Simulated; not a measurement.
## Electronic structure of FH$_{3}$O$_{3}$Si···H$_{2}$O in real space

```xyz
11

Si   -0.0675   -0.4101   -0.9464
O     0.6680    0.9802    2.0746
O    -0.8636   -1.8277   -0.9585
O    -1.0555    0.6619   -0.1951
O     1.3567   -0.3928   -0.2049
H     1.0677    1.8352    2.2490
F     0.1793    0.0110   -2.4567
H    -0.1339    1.1582    1.5622
H    -0.5088   -2.5479   -1.4806
H    -1.9967    0.5484   -0.3392
H     1.3542   -0.0163    0.6955
```

The product side of a reaction path; geometry: PBE0-D4/def2-TZVP.

Method: RKS PBE0-D4/def2-TZVPP.

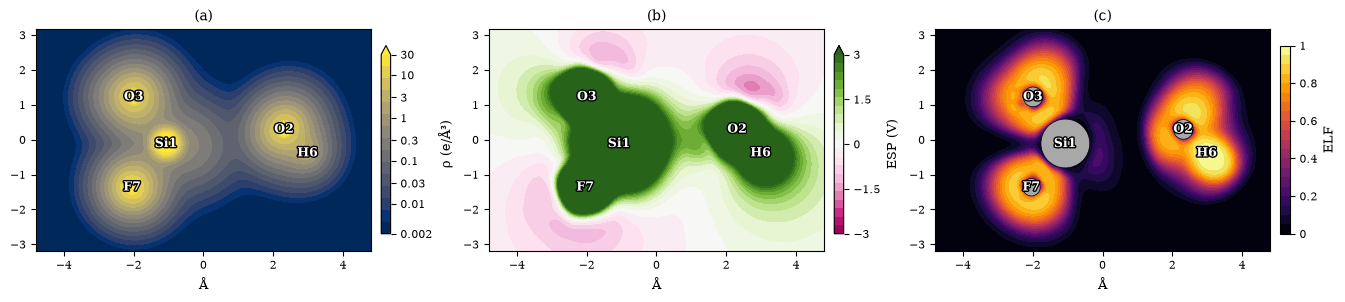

Figure 1. (a) total electron density; (b) molecular electrostatic potential; (c) electron localisation function on the plane of atoms O3, Si1 and F7. Grey discs cover the atomic cores in the ELF map.

What does the map show?

Atoms in the plane: Si, O, H and F. Si–F (1.59 Å): the density is about 1.2 e/Å³ at the midpoint; the ELF peaks at about 0.85 in the valence shell of F, 0.6 Å from its nucleus, and is about 0.45 at the midpoint. Si–O (1.63 Å): the density is about 1.2 e/Å³ at the midpoint; the ELF peaks at about 0.90 between the atoms, as expected for a short, strongly polar bond. O–H (0.96 Å): ρ is about 3.8 e/Å³ halfway; the ELF climbs to about 1 towards the hydrogen, as it does in any bond to H; a covalent bond by its length. The ELF also peaks beside F7, O2 and O3, away from the bonds: lone-pair regions. Outside the dense part of the complex the potential is most negative (−1.7 V) near O2.

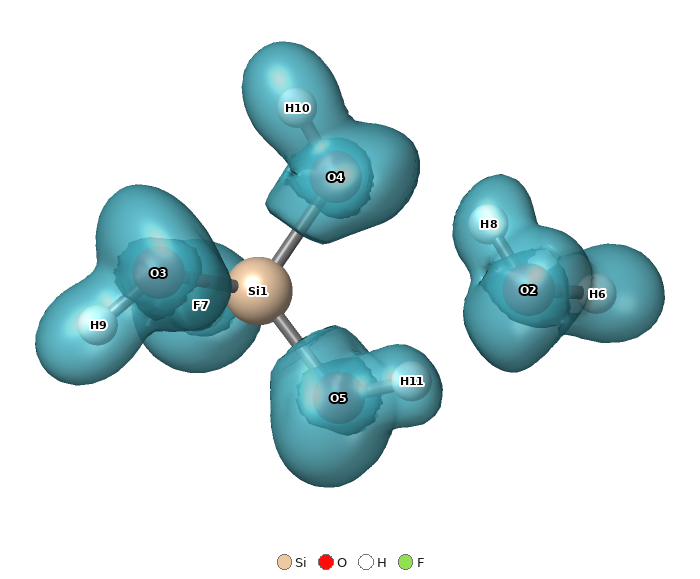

Figure 2. Isosurface of the electron localisation function at 0.75 (cyan), seen across its widest extent. Core shells and regions of very low density are left out.

What do the ELF domains correspond to?

At this value the surface marks out one region wrapped around F (its lone pairs, merged into a ring or cap) and four joined regions spread over several atoms (H, O), in which their bonds and any lone pairs are merged.


O2···H11 (1.83 Å): the ELF dips to about 0.15 between them; a closed-shell contact with the geometry of a hydrogen bond.

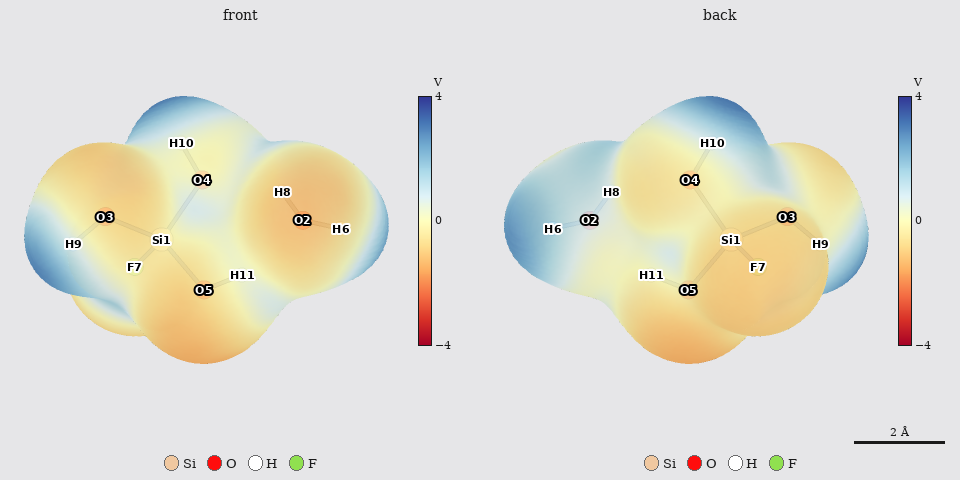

Figure 3. The electrostatic potential painted on the density surface at 0.002 e/bohr³, seen from the front and from behind; red is negative and blue positive.

Which sites attract a positive test charge, and which a negative one?

A positive charge is drawn to the negative regions and a negative charge to the positive ones. The most negative region (about −1.5 V) lies over O5, the most positive (about +3.0 V) over H10. O5 is a likely acceptor of a hydrogen bond.

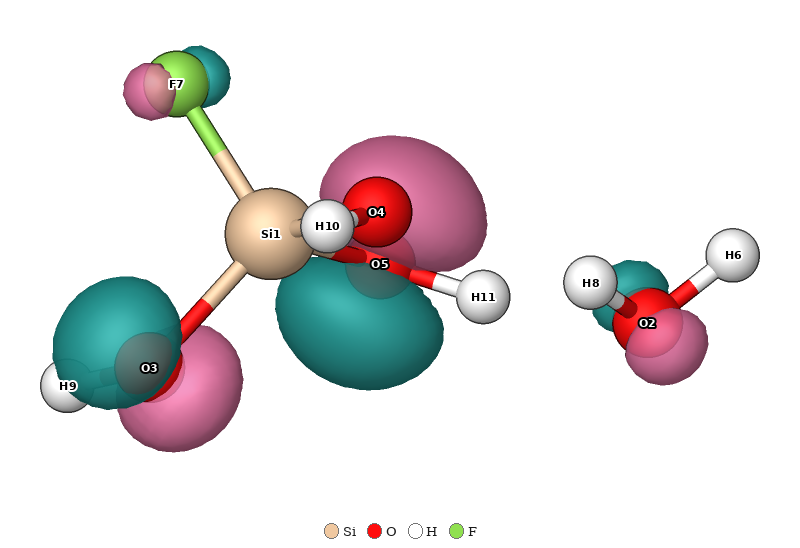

Figure 4. The HOMO at ±0.2 Å⁻³ᐟ² (teal and pink are the two phases), seen from one side.

Where does this orbital lie, and at what energy?

It lies mainly on O5 (about 55 %) and O3 (about 25 %); largely a combination of lone pairs on O5 and O3. Its energy is −9.15 eV.

The PBE0-D4/def2-TZVPP run behind this (11 atoms in its input) took 1.7 s of wall time on 8 threads of Arm Neoverse V2. Launch command: `dft run in.yaml --threads 8 --pin off --events-out ev --progress --plain --max-ram 19148MiB`. The host was shared with other jobs. The program was a development build.
